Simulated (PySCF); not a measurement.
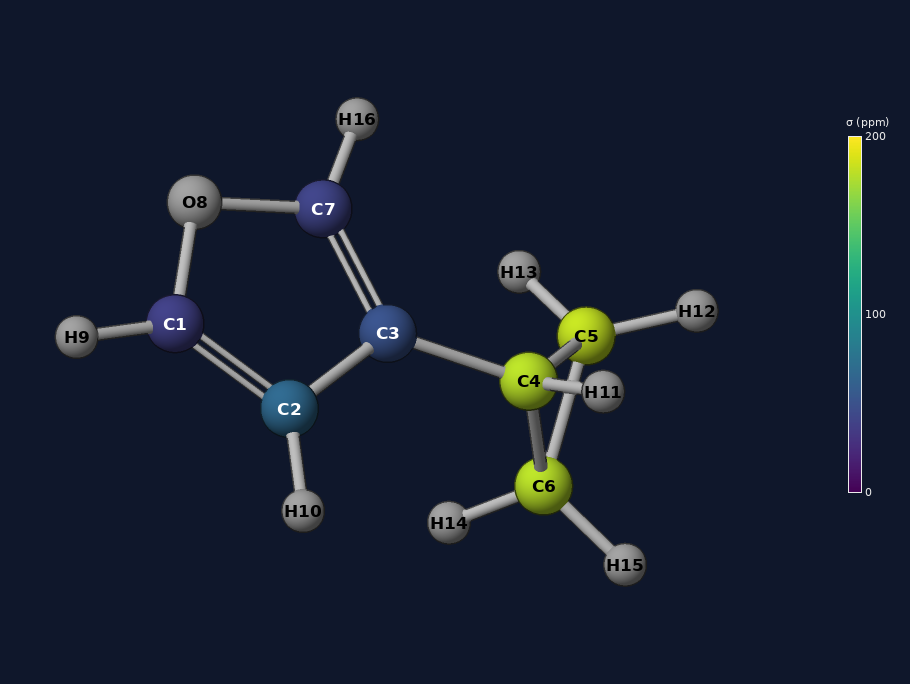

Atoms are coloured by their isotropic NMR shieldings (C only, the others grey). Geometry: an image of a reaction path computed with GFN2-xTB, not a minimum. Level of theory: GIAO PBE0/pcSseg-1 NMR shielding, non-relativistic, gas phase (PySCF 2.14.0).

Question: Which C atom is the most shielded (lowest chemical shift)?

Answer: C5 (181.6 ppm).

Question: Which C atom is the least shielded (highest chemical shift)?

Answer: C1 (39.1 ppm).

Question: How wide is the range of C shifts?

Answer: 142.5 ppm.

Give the isotropic NMR shieldings of the C atoms atom by atom.

```csv
atom,σ (ppm)
C1,39.1
C2,67.3
C3,50.9
C4,178.1
C5,181.6
C6,178.6
C7,41.3
```

Run time: the PBE0/pcSseg-1 NMR shielding run behind this (16 atoms in its input) took 15 s (wall time) on one thread of AMD EPYC 9R14, with a peak memory of 0.87 GiB. The host was shared with other jobs, which can slow a run.
